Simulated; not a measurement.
```sh
dft run in.yaml --threads 2 --pin off --events-out ev --progress --plain --max-ram 4352MiB
```

```yaml
crystal:
  periodic: [false, false, false]
  atoms:
    - {symbol: C, position_ang: [0.055017, -1.009745, 0.124457]}
    - {symbol: Si, position_ang: [1.359120, -0.064565, 0.419950]}
    - {symbol: F, position_ang: [-1.413054, 1.314573, -0.941466]}
    - {symbol: H, position_ang: [-0.454255, -1.802537, -0.401258]}
    - {symbol: H, position_ang: [-0.888492, 0.599404, -0.625367]}
    - {symbol: H, position_ang: [1.469932, 0.902211, 1.536816]}
basis:
  gaussian: {orbitals: def2-TZVPP}
hamiltonian: {xc: r2scan, dispersion: d4}
```

What structure does this define?

It has 6 atoms: 1 carbon, 3 hydrogen, 1 fluorine and 1 silicon (CH3FSi). Judged by distances it falls into 2 fragments: CH2Si, HF. This geometry has C1 symmetry. Coordination: 1 C bent; 1 Si bent.

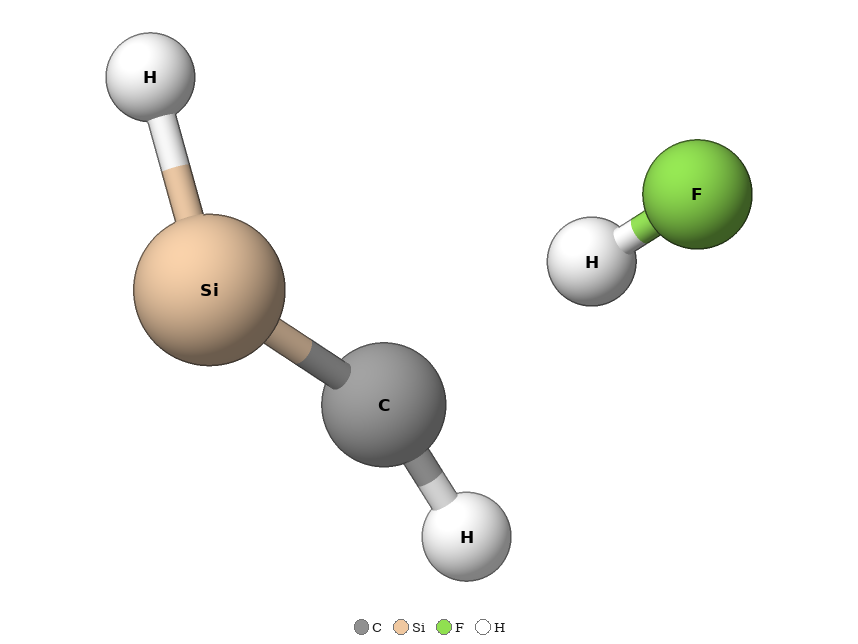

Cost: the r2SCAN-D4/def2-TZVPP run behind this (6 atoms in its input) took 1.9 s of wall time on 2 threads of Arm Neoverse V2. The host was shared with other jobs. The program was a development build.
